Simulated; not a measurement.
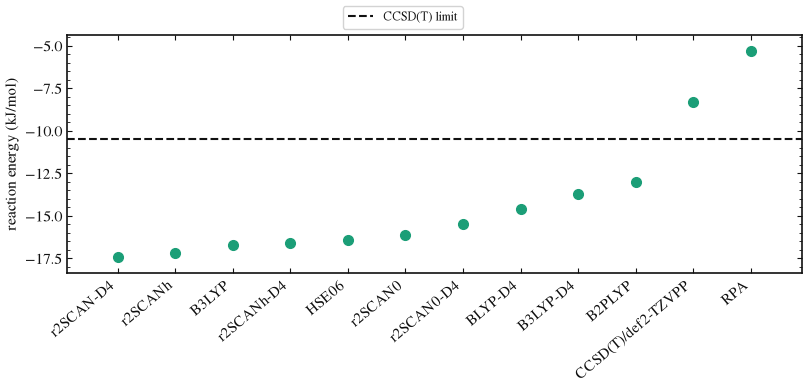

Electronic reaction energy of C₂H₇ClGeS (C[S][GeH]([CH3])[Cl]) + CH₆AlB (B[CH2][AlH2]) → C₂H₈AlB (B[CH2][AlH][CH3]) + CH₅ClGeS (C[S][GeH2][Cl]) (SMILES in brackets) at several levels (functionals in def2-TZVPP unless a basis is named), isolated molecules at PBE0-D4 triple-zeta geometries, minima by their frequencies, no zero-point or thermal terms. The line is frozen-core CCSD(T) at the basis limit (MP2 extrapolated from triple and quadruple zeta, plus CCSD(T) less MP2 in a smaller set). B2PLYP and RPA hold a correlation term that converges slowly with the basis, so part of the distance to the limit is basis error. No dispersion term is added to r2SCANh, B3LYP, HSE06, r2SCAN0 and B2PLYP. The distance of CCSD(T)/def2-TZVPP to the limit includes basis error.

**What do zero-point energy and temperature add?**

Zero-point change 1.1 kJ/mol; at 298.15 K and 1 bar the CCSD(T) limit plus thermal terms gives an enthalpy of reaction of −9.9 and a free energy of −11.2 kJ/mol (harmonic PBE0-D4 modes, ideal gas).

**What range do the values span, the line included?**

From −17.4 kJ/mol (r2SCAN-D4) to −5.3 kJ/mol (RPA).

Note: no scalar relativity up to krypton; outer-core shells are correlated without core-valence functions, which makes the correlated values less sure; one conformer of each flexible molecule.
